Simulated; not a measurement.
# Band gap in an electric field: 1T-ZnBr₂ six layers, AA

Runs of 1T-ZnBr₂ six layers, AA, by PBE; each point is a run of its own.

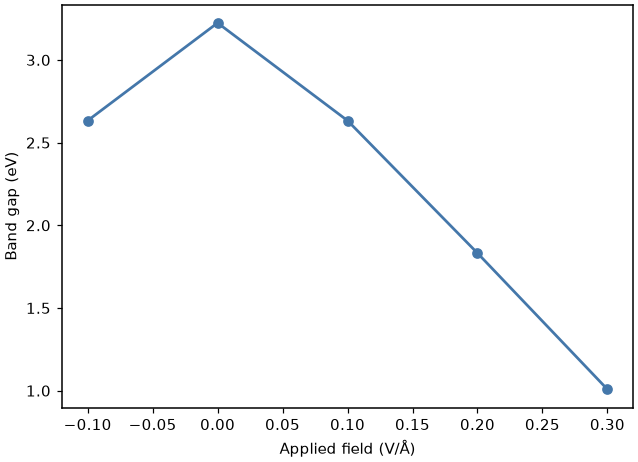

Without a field the gap is 3.22 eV; at 0.3 V/Å it is 1.01 eV.

| Applied field (V/Å) | Band gap (eV) |
| --- | --- |
| −0.1 | 2.63 |
| 0 | 3.22 |
| 0.1 | 2.63 |
| 0.2 | 1.83 |
| 0.3 | 1.01 |

Values given without a source come from calculations.

Wall times in the study that this comes from, which may hold more runs than are used here (PBE-D3(BJ), ZnBr2, 18 atoms, k-mesh 18×18×1, cutoff 420 eV), all on 4 threads of Arm Neoverse V1, shared host:

| run | runs | wall time |
| --- | --- | --- |
| SCF, bands and DOS | 1 | 3.5 min |
| SCF and bands | 4 | 3.6 to 3.7 min each |
